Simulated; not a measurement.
System: KH₅, space group F-43m, 6 atoms in the cell.

```
K H
1.0
     0.00000    3.04808    3.04808
     3.04808    0.00000    3.04808
     3.04808    3.04808    0.00000
K H
1 5
Cartesian
  0.0000 0.0000 0.0000
  1.5240 1.5240 1.5240
  3.5593 3.5593 3.5593
  3.5593 2.5369 2.5369
  2.5369 2.5369 3.5593
  2.5369 3.5593 2.5369
```

DFT PBE, scalar-relativistic, plane waves, PAW, no spin polarisation, 10×10×10 k mesh, 420 eV cutoff, Gaussian smearing of 0.1 eV.

What will the band structure and density of states look like? The path is Γ–X–U|K–Γ–L–W–X.

A metal: 2 bands cross the Fermi level along this path. The last band that the electron count would fill rises to 0.88 eV above the Fermi level at Γ, leaving holes there, and the next band dips to 0.27 eV below it at W, holding electrons: an overlap of 1.15 eV. Bands cross the Fermi level on Γ–X, K–Γ, L–W and W–X, and not on X–U and Γ–L. At L the nearest levels lie 2.95 eV below and 0.15 eV above the Fermi level.

The structure is an invented one, so it need not be a known or stable phase.

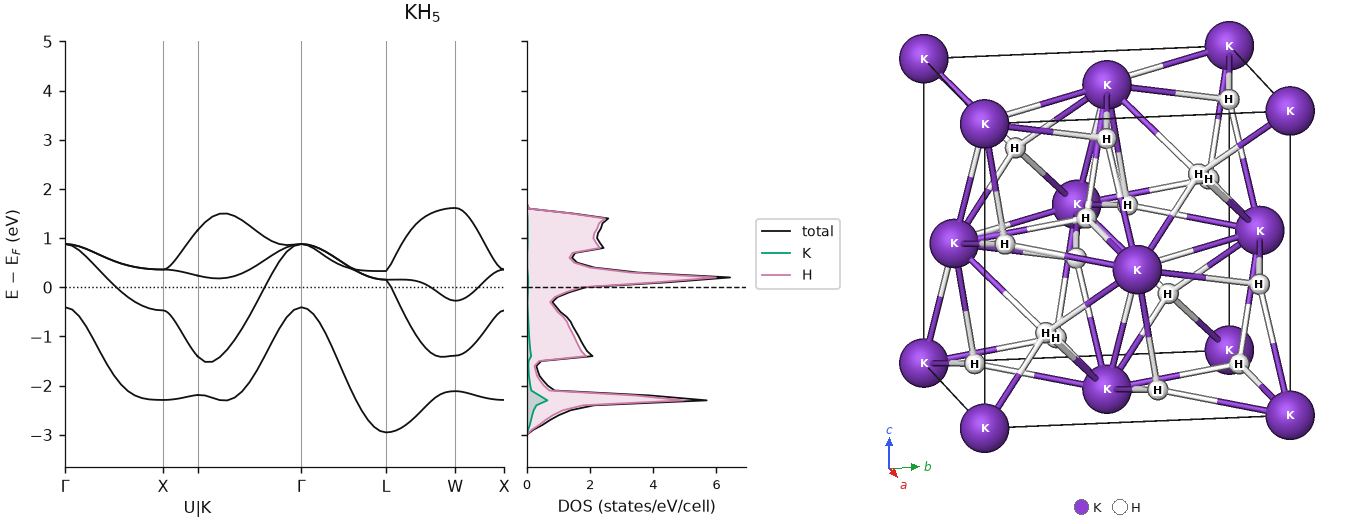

Band structure and density of states, beside the structure. Energies are counted from the Fermi level. The partial curves are projected on Löwdin-orthogonalised atomic shells.

Time and hardware: the PBE single point behind this (6 atoms in its input) took 43 s of wall time on one thread of Arm Neoverse N1, with a peak memory of 0.34 GiB. Command: `dft run input.yaml --threads 1 --pin off --max-ram 2048MiB --backend cpu --events-out ev --progress --plain --runs-dir out`. The host was shared, so the time is rough. The program was a development build.
